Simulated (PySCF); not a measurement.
**C4H10O3Si (SMILES CO[SiH](OC)C(C)=O): density, localisation and related maps**

```xyz
18

C    -1.1915    2.4299    0.0924
O    -1.1945    1.0810   -0.2975
Si   -0.2539   -0.1245    0.2427
O    -0.4157   -1.3783   -0.7584
C    -1.5788   -2.0916   -1.0736
C     1.5896    0.3844    0.0973
C     2.5677   -0.5214   -0.5907
O     1.9198    1.4566    0.5616
H    -0.1734    2.7796    0.2667
H    -1.6481    3.0089   -0.7105
H    -1.7721    2.5561    1.0083
H    -0.5823   -0.4455    1.6348
H    -1.9327   -2.6438   -0.2009
H    -1.3348   -2.7928   -1.8719
H    -2.3672   -1.4163   -1.4067
H     2.1886   -0.7538   -1.5826
H     2.6162   -1.4546   -0.0341
H     3.5543   -0.0676   -0.6533
```

Geometry: GFN2-xTB.

All numbers below come from PBE0/pcSseg-1, SCF density, gas phase, non-relativistic (PySCF 2.14.0).

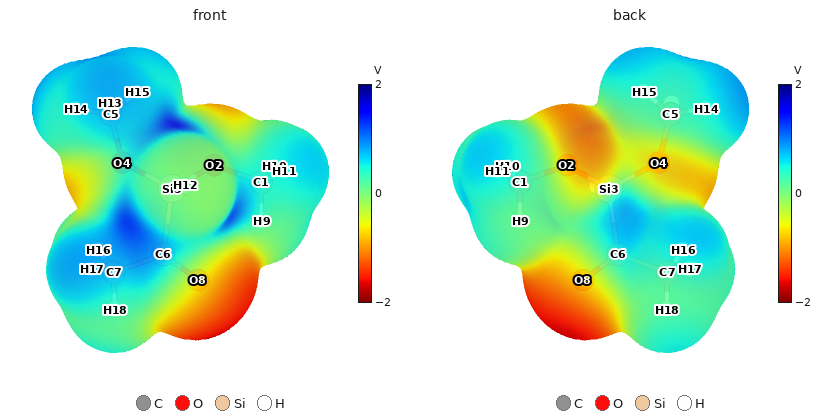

Figure 1. The molecular electrostatic potential painted on the density surface at 0.002 e/bohr³, seen from the front and from behind; the colour scale runs from red (negative) to blue (positive).

> Describe the electrostatic potential map.

The most negative region (about −1.7 V) lies over O8, the most positive (about +1.3 V) over Si3. O8 is a likely acceptor of a hydrogen bond.

> How polar is the molecule by this calculation?

Its dipole moment is 2.31 D.

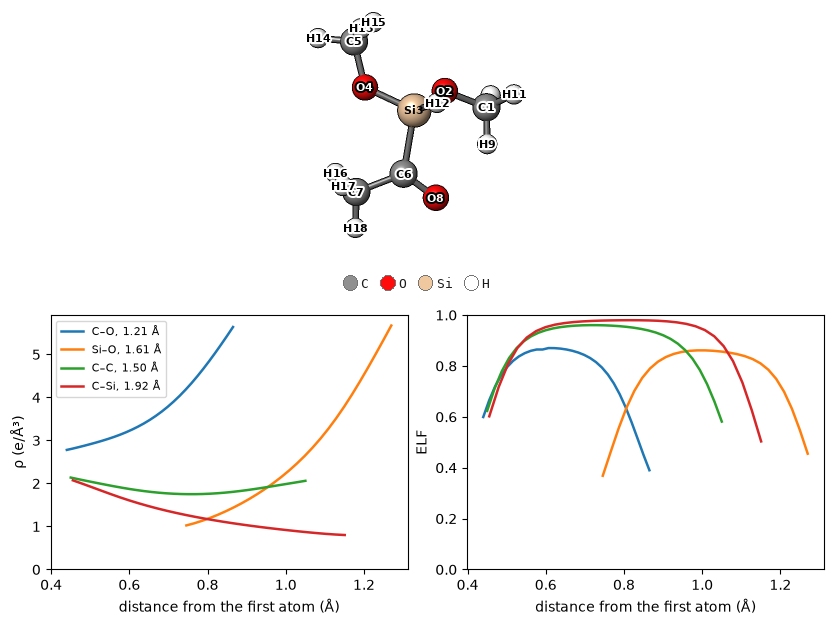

Figure 2. Total electron density and electron localisation function along straight lines between neighbouring atoms. The curves leave out the atomic cores. The structure is drawn too.

> What kind of bonding do the profiles show?

C–O (1.21 Å): ρ at the midpoint is about 3.3 e/Å³; the ELF peaks at about 0.85 between the atoms; a multiple bond.
Si–O (1.61 Å): ρ is about 1.2 e/Å³ halfway; the ELF peaks at about 0.85 between the atoms, as expected for a short, strongly polar bond.
C–C (1.50 Å): ρ is about 1.8 e/Å³ halfway; the ELF peaks at about 0.95 between the atoms (a shared electron pair).
C–Si (1.92 Å): ρ at the midpoint is about 0.96 e/Å³; the ELF peaks at about 1 between the atoms: a covalent bond.

The PBE0/pcSseg-1 NMR shielding run behind this (18 atoms in its input) took 70 s on one thread of Arm Neoverse N1, with a peak memory of 0.85 GiB. The host was shared with other jobs, which can slow a run.
